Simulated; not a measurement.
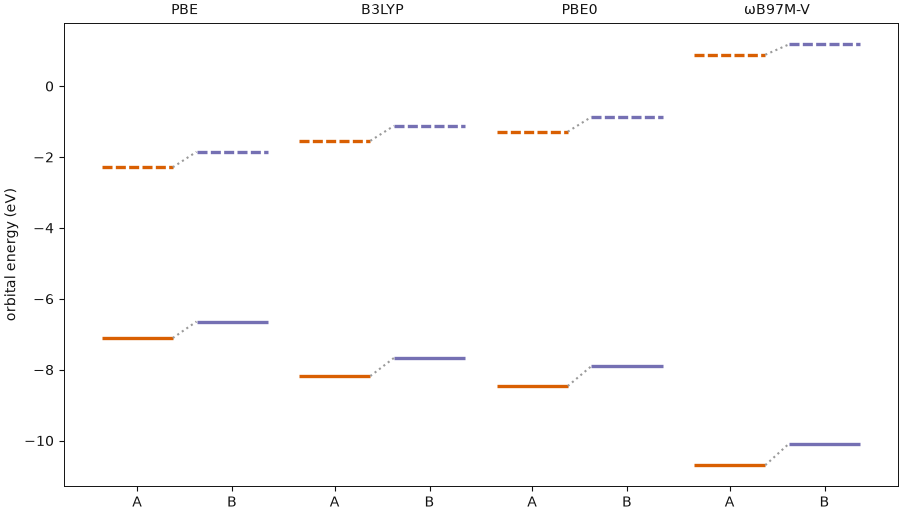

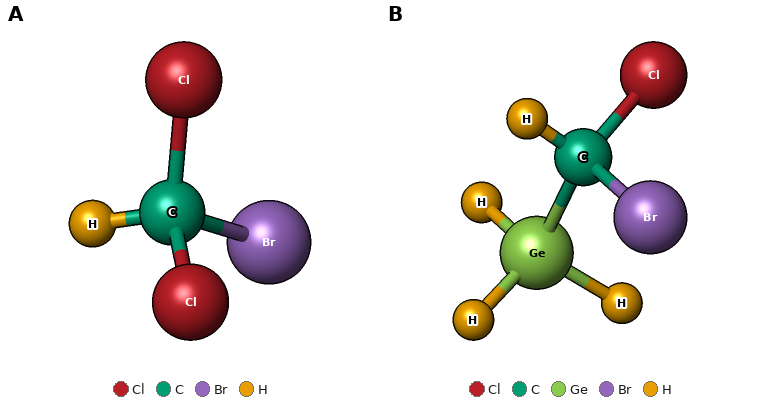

One change: A, CHBrCl₂ (SMILES ClC(Cl)Br), becomes B, CH₄BrClGe (SMILES Cl[C@@H]([GeH3])Br). Cl on C is replaced by GeH₃. HOMO (solid) and LUMO (dashed) computed in def2-TZVPP at PBE0-D4/def2-TZVP geometries, both minima by their frequencies, gas phase. Empty levels above zero depend strongly on the basis.

What does the change do to HOMO and LUMO?

Answer. PBE: the HOMO rises by 0.47 eV, the LUMO rises by 0.44 eV, and the separation goes from 4.82 to 4.79 eV. B3LYP: the HOMO rises by 0.51 eV, the LUMO rises by 0.42 eV, and the separation goes from 6.64 to 6.55 eV. PBE0: the HOMO rises by 0.57 eV, the LUMO rises by 0.42 eV, and the separation goes from 7.18 to 7.03 eV. ωB97M-V: the HOMO rises by 0.61 eV, the LUMO rises by 0.29 eV, and the separation goes from 11.58 to 11.26 eV.

Do the functionals agree on the effect?

Answer. They agree on the direction for both levels; the HOMO shift lies between 0.47 and 0.61 eV and the LUMO shift between 0.29 and 0.44 eV, while the separations themselves differ by up to 6.8 eV between functionals.
